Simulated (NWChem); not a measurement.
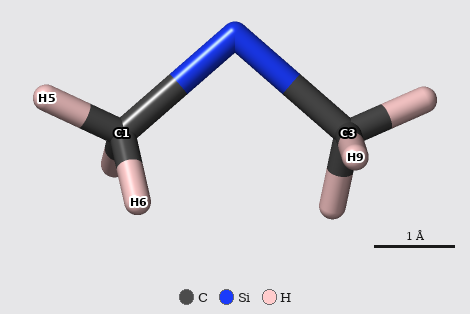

Fig. 1: The structure as given in the input (stick view, seen on its broad side; atoms are numbered from 1 in the order of the input). Bond lengths as drawn: C–H 1.09 to 1.10 Å and C–Si 1.90 Å.

# Run report: C2H6Si (charge +1), single-point calculation (part 1 of 2)

C2H6Si, charge +1, multiplicity 2, computed with PBE0/6-311+G**, UKS (NWChem 7.3.0).

The geometry is that of the parent species in another charge or spin state. The geometry comes from this level: PBE0-D4/def2-TZVP.

Input:
```
start struct
title "C2H6Si energy"
memory total 2200 mb
charge 1

geometry noautosym nocenter noautoz
   C       -0.527400       1.047300      -0.805300
   Si       0.896800      -0.199700      -0.912800
   C        0.601900      -1.069400       0.746000
   H       -1.430700       0.480400      -1.082200
   H       -0.439700       1.875000      -1.511000
   H       -0.703500       1.436700       0.202600
   H       -0.455600      -1.193000       1.001000
   H        1.117900      -2.026600       0.837300
   H        1.028800      -0.397000       1.507100
end

basis spherical bse
   * library 6-311+G**
end

dft
   xc pbe0
   mult 2
   grid fine
   convergence energy 1e-08
   iterations 100
   mulliken
   noprint "final vectors analysis"
end

task dft energy
```

Command:
```bash
nwchem struct.nw > struct.out
```

The program's output:
```
Northwest Computational Chemistry Package (NWChem) 7.3.0
             --------------------------------------------------------

           Job information
           ---------------

    nwchem branch   = 7.3.0
    use scalapack   = T
    input           = struct.nw
    prefix          = struct.
    data base       = ./struct.db
    status          = startup
    nproc           =        1

           Memory information
           ------------------

    heap     =     72089594 doubles =      550.0 Mbytes
    stack    =     72089599 doubles =      550.0 Mbytes
    global   =    144179200 doubles =     1100.0 Mbytes (distinct from heap & stack)
    total    =    288358393 doubles =     2200.0 Mbytes
    verify   = yes
    hardfail = no

           Directory information
           ---------------------

  0 permanent = .
  0 scratch   = .

                                NWChem Input Module
                                -------------------

                                   C2H6Si energy
                                   -------------

 Scaling coordinates for geometry "geometry" by  1.889725989
 (inverse scale =  0.529177249)

                             Geometry "geometry" -> ""
                             -------------------------

 Output coordinates in angstroms (scale by  1.889725989 to convert to a.u.)

  No.       Tag          Charge          X              Y              Z
 ---- ---------------- ---------- -------------- -------------- --------------
    1 C                    6.0000    -0.52740000     1.04730000    -0.80530000
    2 Si                  14.0000     0.89680000    -0.19970000    -0.91280000
    3 C                    6.0000     0.60190000    -1.06940000     0.74600000
    4 H                    1.0000    -1.43070000     0.48040000    -1.08220000
    5 H                    1.0000    -0.43970000     1.87500000    -1.51100000
    6 H                    1.0000    -0.70350000     1.43670000     0.20260000
    7 H                    1.0000    -0.45560000    -1.19300000     1.00100000
    8 H                    1.0000     1.11790000    -2.02660000     0.83730000
    9 H                    1.0000     1.02880000    -0.39700000     1.50710000

      Atomic Mass
      -----------

      C                 12.000000
      Si                27.976930
      H                  1.007825

 Effective nuclear repulsion energy (a.u.)      97.7047965242

            Nuclear Dipole moment (a.u.)
            ----------------------------
        X                 Y               Z
 ---------------- ---------------- ----------------
    22.9023451460    -5.2022266740   -23.0172404861

            XYZ format geometry
            -------------------
     9
 geometry
 C                    -0.52740000     1.04730000    -0.80530000
 Si                    0.89680000    -0.19970000    -0.91280000
 C                     0.60190000    -1.06940000     0.74600000
 H                    -1.43070000     0.48040000    -1.08220000
 H                    -0.43970000     1.87500000    -1.51100000
 H                    -0.70350000     1.43670000     0.20260000
 H                    -0.45560000    -1.19300000     1.00100000
 H                     1.11790000    -2.02660000     0.83730000
 H                     1.02880000    -0.39700000     1.50710000

 ==============================================================================
                                internuclear distances
 ------------------------------------------------------------------------------
       center one      |      center two      | atomic units |  angstroms
 ------------------------------------------------------------------------------
    2 Si               |   1 C                |     3.58297  |     1.89603
    3 C                |   2 Si               |     3.58299  |     1.89604
    4 H                |   1 C                |     2.08213  |     1.10182
    5 H                |   1 C                |     2.06213  |     1.09123
    6 H                |   1 C                |     2.06880  |     1.09476
    7 H                |   3 C                |     2.06889  |     1.09481
    8 H                |   3 C                |     2.06216  |     1.09125
    9 H                |   3 C                |     2.08182  |     1.10165
 ------------------------------------------------------------------------------
                         number of included internuclear distances:          8
 ==============================================================================

 ==============================================================================
                                 internuclear angles
 ------------------------------------------------------------------------------
        center 1       |       center 2       |       center 3       |  degrees
 ------------------------------------------------------------------------------
    2 Si               |   1 C                |   4 H                |   105.26
    2 Si               |   1 C                |   5 H                |   113.69
    2 Si               |   1 C                |   6 H                |   114.01
    4 H                |   1 C                |   5 H                |   107.07
    4 H                |   1 C                |   6 H                |   106.41
    5 H                |   1 C                |   6 H                |   109.79
    1 C                |   2 Si               |   3 C                |    97.77
    2 Si               |   3 C                |   7 H                |   113.94
    2 Si               |   3 C                |   8 H                |   113.70
    2 Si               |   3 C                |   9 H                |   105.32
    7 H                |   3 C                |   8 H                |   109.77
    7 H                |   3 C                |   9 H                |   106.40
    8 H                |   3 C                |   9 H                |   107.12
 ------------------------------------------------------------------------------
                            number of included internuclear angles:         13
 ==============================================================================

 Summary of "ao basis" -> "" (spherical)
 ------------------------------------------------------------------------------
       Tag                 Description            Shells   Functions and Types
 ---------------- ------------------------------  ------  ---------------------
 *                         6-311+G**                  on all atoms

                                 NWChem DFT Module
                                 -----------------

                                   C2H6Si energy

                      Basis "ao basis" -> "ao basis" (spherical)
                      -----
  [basis functions not shown]

 Summary of "ao basis" -> "ao basis" (spherical)
 ------------------------------------------------------------------------------
       Tag                 Description            Shells   Functions and Types
 ---------------- ------------------------------  ------  ---------------------
 C                         6-311+G**                10       22   5s4p1d
 Si                        6-311+G**                14       30   7s6p1d
 H                         6-311+G**                 4        6   3s1p

 Summary of "ao basis" -> "ao basis" (spherical)
 ------------------------------------------------------------------------------
       Tag                 Description            Shells   Functions and Types
 ---------------- ------------------------------  ------  ---------------------
 C                         6-311+G**                10       22   5s4p1d
 Si                        6-311+G**                14       30   7s6p1d
 H                         6-311+G**                 4        6   3s1p

  Caching 1-el integrals
  itol2e modified to match energy
  convergence criterion.
  tol_rho modified to match energy
  convergence criterion.

            General Information
            -------------------
          SCF calculation type: DFT
          Wavefunction type:  spin polarized.
          No. of atoms     :     9
          No. of electrons :    31
           Alpha electrons :    16
            Beta electrons :    15
          Charge           :     1
          Spin multiplicity:     2
          Use of symmetry is: off; symmetry adaption is: off
          Maximum number of iterations: 100
          AO basis - number of functions:   110
                     number of shells:    58
          Convergence on energy requested:  1.00D-08
          Convergence on density requested:  1.00D-05
          Convergence on gradient requested:  5.00D-04

              XC Information
              --------------
                         PBE0 Method XC Functional
                     Hartree-Fock (Exact) Exchange  0.250
          PerdewBurkeErnzerhof Exchange Functional  0.750
            Perdew 1991 LDA Correlation Functional  1.000 local
           PerdewBurkeErnz. Correlation Functional  1.000 non-local

             Grid Information
             ----------------
          Grid used for XC integration:  fine
          Radial quadrature: Mura-Knowles
          Angular quadrature: Lebedev.
          Tag              B.-S. Rad. Rad. Pts. Rad. Cut. Ang. Pts.
          ---              ---------- --------- --------- ---------
          C                   0.70       70          13.0       590
          Si                  1.10      123          12.0       770
          H                   0.35       60          13.0       590
          Grid pruning is: on
          Number of quadrature shells:   623
          Spatial weights used:  Erf1

          Convergence Information
          -----------------------
          Convergence aids based upon iterative change in
          total energy or number of iterations.
          Levelshifting, if invoked, occurs when the
          HOMO/LUMO gap drops below (HL_TOL):  1.00D-02
          DIIS, if invoked, will attempt to extrapolate
          using up to (NFOCK): 10 stored Fock matrices.

                    Damping( 0%)  Levelshifting(0.5)       DIIS
                  --------------- ------------------- ---------------
          dE  on:    start            ASAP                start
          dE off:    2 iters        100 iters           100 iters

      Screening Tolerance Information
      -------------------------------
          Density screening/tol_rho:  1.00D-11
          AO Gaussian exp screening on grid/accAOfunc:  18
          CD Gaussian exp screening on grid/accCDfunc:  20
          XC Gaussian exp screening on grid/accXCfunc:  20
          Schwarz screening/accCoul:  1.00D-09
```

The NWChem run behind this (9 atoms in its input) took 27 s of wall time on one thread of Intel Xeon 6975P-C (Granite Rapids). The host was shared, so the time is rough.
